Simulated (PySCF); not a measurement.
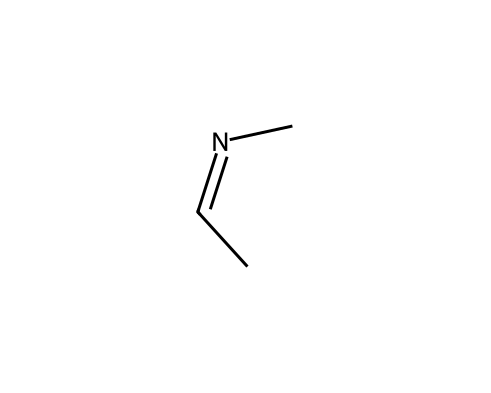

> Write the SMILES.

C/C=N\C

> What is the molecular formula?

C3H7N.

> An optimisation with GFN2-xTB gave a structure of which point group?

C1.

More results for the same structure follow; atom numbers are the same in all pictures, views and colours differ. Computed geometry: GFN2-xTB optimisation. No frequency run is at hand to confirm it as a minimum.

**Excitation**

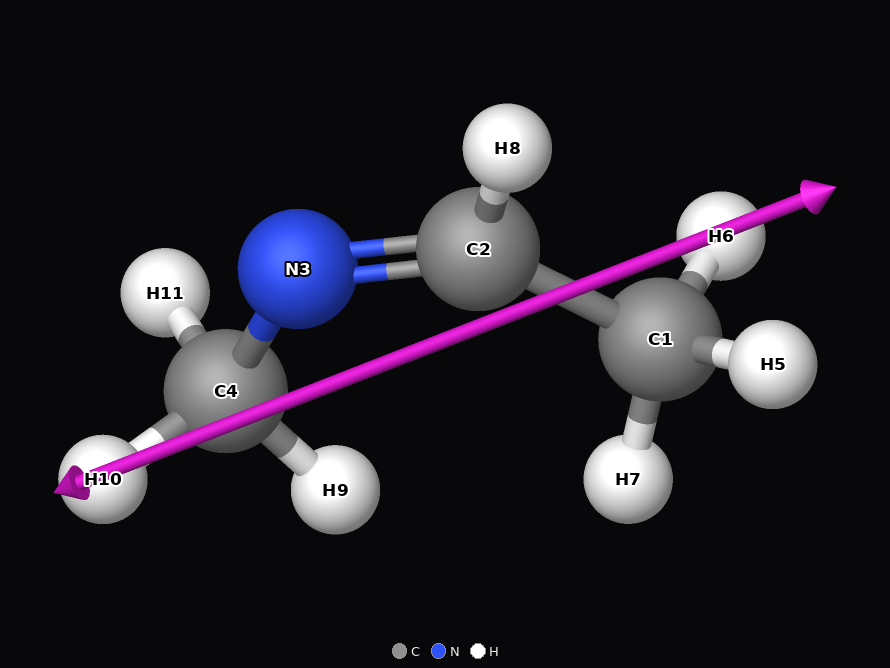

The double arrow shows the direction of the transition dipole to excited singlet state 2 (its length means nothing). No frequency run is at hand to confirm it as a minimum. Properties computed with TDDFT PBE0/def2-SVPD, vertical, gas phase, core orbitals frozen in the response (PySCF 2.14.0).

> How is the transition polarised?

Close to the long direction C1···C4.

> Where does the transition lie, and how strong is it?

6.39 eV (194 nm), oscillator strength 0.019, mainly HOMO → LUMO+1 (weight 0.98); transition dipole 0.88 D.

**NMR shielding**

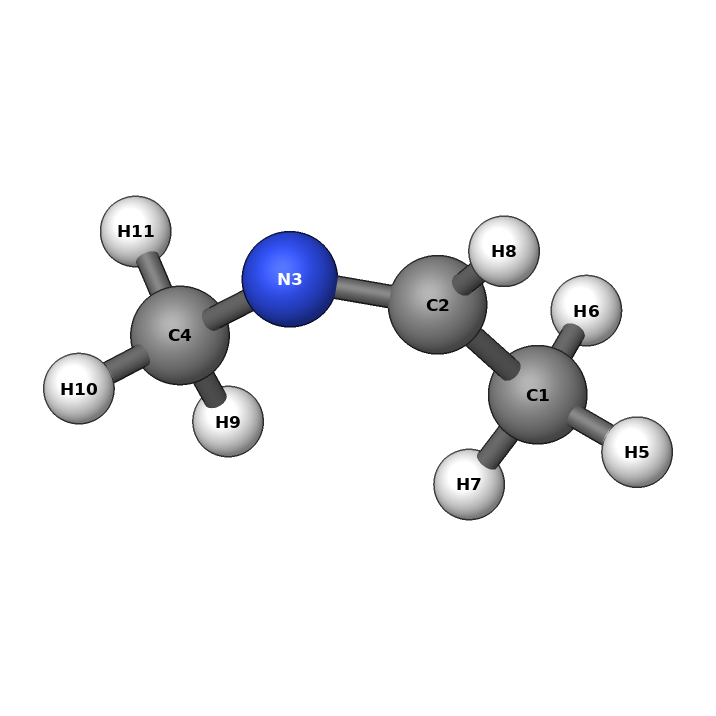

No frequency run is at hand to confirm it as a minimum. Method: GIAO PBE0/pcSseg-1 NMR shielding, non-relativistic, gas phase (PySCF 2.14.0). Principal shieldings σ11 ≤ σ22 ≤ σ33, span Ω = σ33 − σ11, skew κ = 3(σiso − σ22)/Ω.

Give the shielding tensors of the N atoms.

```tsv
atom	σ11	σ22	σ33	σiso	Ω	κ
N3	−492.8	−130.3	283.2	−113.3	776.1	0.07
```

Shieldings and span in ppm.

**Quadrupole coupling**

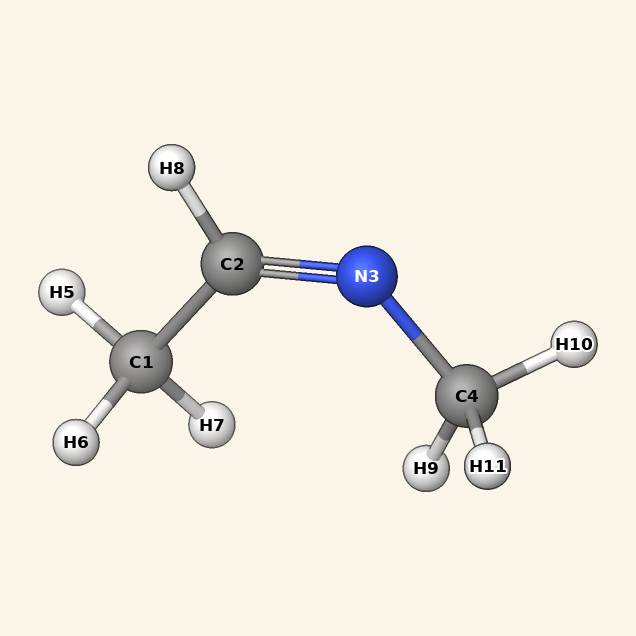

No frequency run is at hand to confirm it as a minimum. Electric field gradients from the ground-state density, PBE0/pcSseg-1 (PySCF 2.14.0), non-relativistic apart from any core potentials.

Give the largest field-gradient component, the quadrupole coupling constant and the asymmetry for 14N at N3 (Q = 20.44 mb), 2H at H5 (Q = 2.86 mb), 2H at H6 (Q = 2.86 mb).

```
atom  V_zz (a.u.)  e²qQ/h (MHz)     η
  N3       −1.147         −5.51  0.29
  H5        0.315         0.211  0.02
  H6        0.311         0.209  0.01
```

Wall time of the runs with 11 atoms in the input: PBE0/pcSseg-1 NMR shielding, 8.2 s; TDDFT PBE0/def2-SVPD, 9.3 s. They ran on one thread of Intel Xeon Platinum 8488C. The times give a sense of scale, and aren't a controlled comparison. The hosts were shared with other jobs.
